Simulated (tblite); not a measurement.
**Relaxed scan of C₆H₁₄Si**

System: C₆H₁₄Si.
Method: GFN2-xTB relaxed scan under a harmonic restraint, gas phase (tblite 0.8.0).

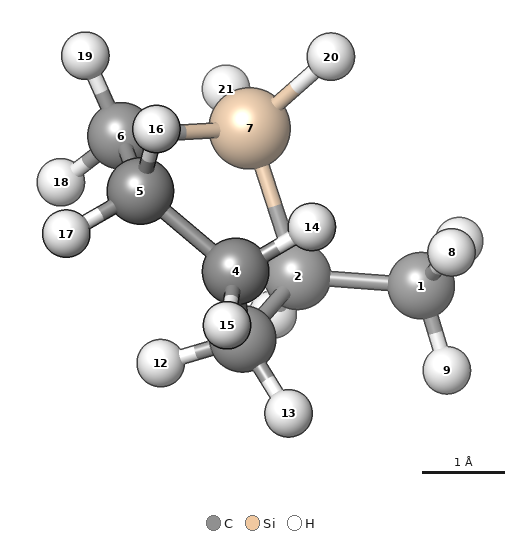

Fig. 1: The structure (ball-and-stick view, seen at a tilt; atoms are numbered from 1 in the order of the input). Bond lengths as drawn: C–C 1.53 to 1.54 Å, C–H 1.09 to 1.10 Å, C–Si 1.90 to 1.91 Å and H–Si 1.47 Å.

### Input file
```
{"job": {"xc": "GFN2-xTB", "basis": "xTB", "coordinate": [["t", [4, 5, 6, 1], 1.0]], "kind": "drive"}, "charge": 0, "multiplicity": 1}
C      2.284730    -0.520618     0.400995
C      1.197609    -0.058775    -0.566603
C      0.114411    -1.133678    -0.736240
C     -0.945998    -1.064581     0.361606
C     -2.003616     0.015776     0.107997
C     -1.436989     1.316210    -0.475901
Si     0.383599     1.579753    -0.009803
H      1.869270    -0.728414     1.384505
H      2.766670    -1.428853     0.039172
H      3.045760     0.248761     0.513111
H      1.678276     0.086113    -1.540051
H     -0.373503    -1.019056    -1.706496
H      0.585852    -2.120725    -0.725925
H     -0.449407    -0.870044     1.314793
H     -1.450270    -2.030100     0.451684
H     -2.502798     0.232011     1.055078
H     -2.763583    -0.380189    -0.571353
H     -1.499787     1.279134    -1.565054
H     -2.058862     2.155922    -0.168676
H      0.539672     1.794475     1.435075
H      0.950244     2.730135    -0.724297
```

The first line tells a small driver script what to run in tblite; the rest is the geometry in Å.

Hardware: 1 CPU thread, shared host.

Launched with:
```bash
OMP_NUM_THREADS=1 python <driver script> task.json out
```

### What the program printed
```
point  coordinate     E/eV
  0     39.500     -590.80201
  1     25.400     -590.78458
  2     11.100     -590.79666
  3     -3.100     -590.83541
  4    -17.000     -590.88411
  5    -31.000     -590.93828
  6    -44.500     -590.96393
```

### Results in brief

```json
{"quantity": "outcome", "value": "converged"}
{"quantity": "wall time", "value": "1.2 s"}
{"quantity": "peak memory", "value": "0.19 GiB"}
```

Hardware: one thread of AMD EPYC 9R45. The machine was shared with other jobs.
